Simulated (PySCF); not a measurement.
# C4H5BCl2: the cost of one run

Computed with PySCF 2.14.0, with density-fitted response routines of our own, on a single molecule in the gas phase. Atoms are numbered from 0 throughout.

## 1. The starting structure

12 atoms, charge 0, multiplicity 1; geometry from: GFN2-xTB. The atoms were then displaced at random by about 0.01 Å, so the start is not that level's minimum.

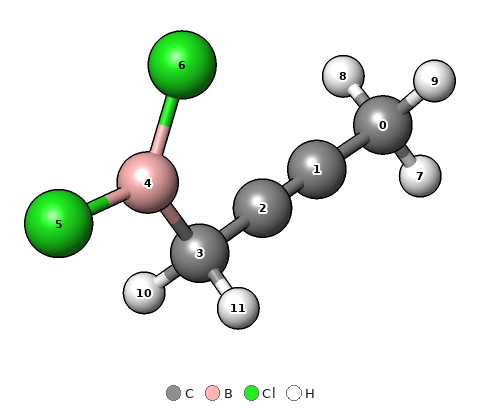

The starting geometry (carbon grey, boron pink, chlorine green, hydrogen white), atoms numbered; sticks join atoms by distance.

## 2. Relaxing the molecule at PBE0-D3(BJ)/def2-SVP

The job: settings as JSON, then the geometry in Å.

```
{"job": {"xc": "PBE0", "basis": "def2-SVP", "d3": "d3bj", "grid": 1, "shake": 0.01, "kind": "geom"}, "charge": 0, "multiplicity": 1}
C      2.500020     0.796570     0.098000
C      1.187390     0.157830     0.141030
C      0.113680    -0.397640     0.178000
C     -1.132360    -1.043520     0.225480
B     -2.411820    -0.062880     0.108080
Cl    -4.001660    -0.699840    -0.042050
Cl    -2.209110     1.643820     0.165580
H      3.292270     0.111380     0.285790
H      2.631960     1.267460    -0.871620
H      2.516860     1.609340     0.853340
H     -1.216290    -1.800020    -0.558360
H     -1.231250    -1.610770     1.172430
```

Launch:

```sh
$ OMP_NUM_THREADS=1 python probes_run.py task.json out
```

This one command runs all jobs of the session in turn.

Q: Estimate the wall time and peak memory of this first job on 1 thread of Arm Neoverse V1, shared host.

About 43 s, with a peak of 0.53 GiB.
